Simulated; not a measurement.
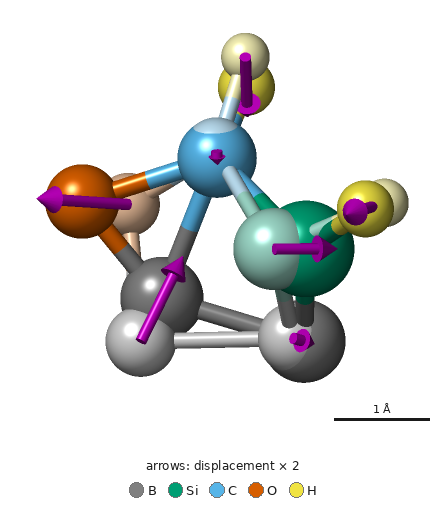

This is a relaxation of CH2B2OSi. The starting structure is drawn faded, the final one solid; purple arrows show the displacements, magnified 2 times. The two geometries are superimposed by the best rigid fit.

Style: ball-and-stick. Shown from a free direction.



Level of theory: RKS PBE-D4/def2-SVP.

The input:
```yaml
crystal:
  periodic: [false, false, false]
  atoms:
    - {symbol: B, position_ang: [-0.469541, -1.167901, -0.642515]}
    - {symbol: Si, position_ang: [-0.886469, -0.925055, 1.205219]}
    - {symbol: C, position_ang: [0.742202, -0.112682, 0.770301]}
    - {symbol: O, position_ang: [0.671324, 0.766835, -0.188670]}
    - {symbol: B, position_ang: [-0.586185, 0.423889, -0.892207]}
    - {symbol: H, position_ang: [1.749674, -0.258861, 1.170062]}
    - {symbol: H, position_ang: [-0.804275, -2.038333, 2.082862]}
basis:
  gaussian: {orbitals: def2-SVP}
hamiltonian: {xc: pbe, dispersion: d4}
relax: {f_tol: 0.03, max_steps: 250}
```

Run as
```bash
dft run in.yaml --threads 2 --pin off --events-out ev --progress --plain --max-ram 4352MiB
```

### What happened in the run?

After 14 accepted moves (15 points after the start) the energy has fallen by 2.576 eV. Largest force component: 3.4 eV/Å at the start, 0.014 eV/Å at the end. The line search rejected the trial step at point 13 of the run, counted from 0. O4 moves most after the best rigid fit: 0.62 Å. Largest moves by element: O 0.62 Å, H 0.53 Å, B 0.53 Å, Si 0.37 Å, C 0.08 Å. Some distances before and after: C3–B5 2.195 → 1.673 Å, C3–O4 1.303 → 1.522 Å, O4–B5 1.481 → 1.340 Å, Si2–H7 1.420 → 1.505 Å. Among the angles between lasting bonds that change: B1–B5–O4 95.4° → 141.8°, B1–Si2–H7 119.1° → 152.9°, C3–O4–B5 103.9° → 71.2°. Cost: 22 s on 2 threads of AMD EPYC 7R32 (shared host).
